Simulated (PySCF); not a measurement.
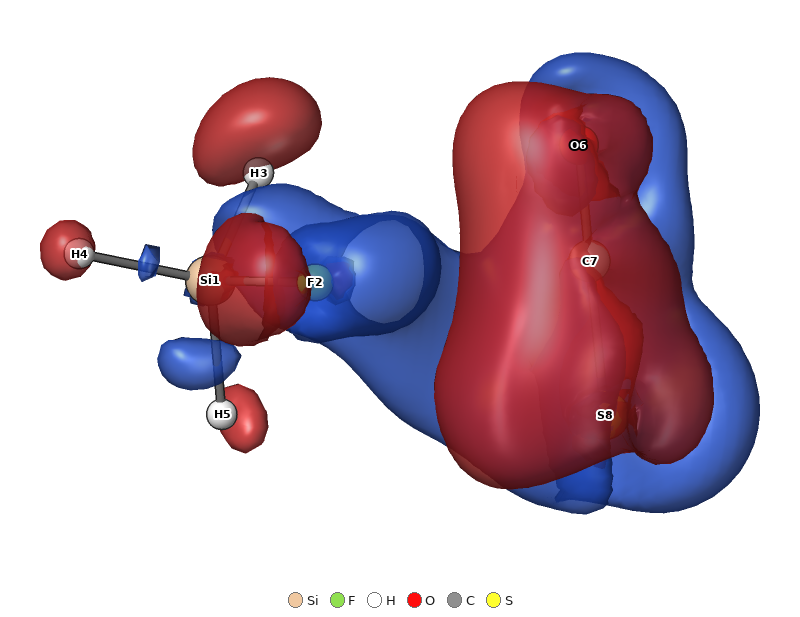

Figure 1: CH₃FOSSi, SMILES `[SiH3]F.O=C=S`. Density of the complex less the densities of the two fragments at the same geometry, ±0.0006 e/Å³ (blue: gain, red: loss). Fragment A: SiH3F (atoms 1–5); fragment B: CSO.

Level of theory: BP86/def2-SVPD (PySCF), at a geometry from GFN2-xTB. GFN2-xTB bond lengths at metals and heavier atoms can be off by up to 0.1 Å and shapes distorted, which carries into these values.

Geometry (Å), atoms numbered from 1:

```
Si1     -2.1612   -0.1769   -0.3531
F2      -1.2992    0.0901    0.9777
H3      -1.7345    0.8511   -1.2886
H4      -3.5480   -0.0533    0.0620
H5      -1.7903   -1.5208   -0.7676
O6       1.2280    1.6943   -0.1322
C7       1.5031    0.5751   -0.0757
S8       1.8862   -0.9134   -0.0219
```

Q: How is the density rearranged on binding?

A: Hirshfeld charges show almost no net transfer (under 0.005 e). 0.03 e is displaced in all, which induces a dipole of 0.18 D.

Q: What is the interaction energy, and which contacts carry it?

A: The counterpoise-corrected interaction energy of the frozen fragments is +1.5 kcal/mol without dispersion correction and −1.1 kcal/mol with D3(BJ). The pair geometry is semi-empirical, not a minimum at this level. Contacts: F2···C7, 3.03 Å, ρ = 0.006 a.u., a bond path close to vanishing (ellipticity 2.1). The pose is a local one from a semi-empirical search, not shown to be the most stable.

The PySCF run took 48 s on 1 thread of Arm Neoverse V1, on a shared host, peak memory 0.51 GiB.
